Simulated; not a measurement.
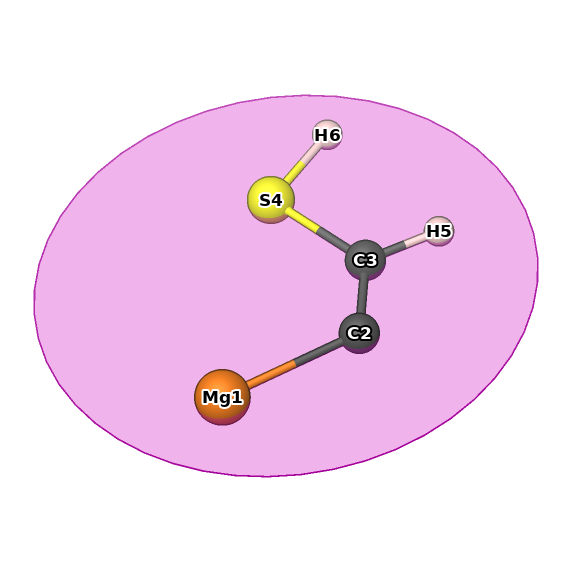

A disc through the centre of mass is drawn in. Atoms fade into the background with distance from the viewer. The geometry was computed by an optimisation with PBE0-D4/def2-TZVP. No frequency run is at hand to confirm it as a minimum.

> Is the plane of the disc a mirror plane of the structure?

Yes. The reflection leaves Mg1, C2, C3, S4, H5, H6 in place. The point group is Cs.

The PBE0-D4/def2-TZVP run behind this (6 atoms in its input) took 49 s (wall time) on 2 threads of Arm Neoverse V2. The host was shared with other jobs. The program was a development build.
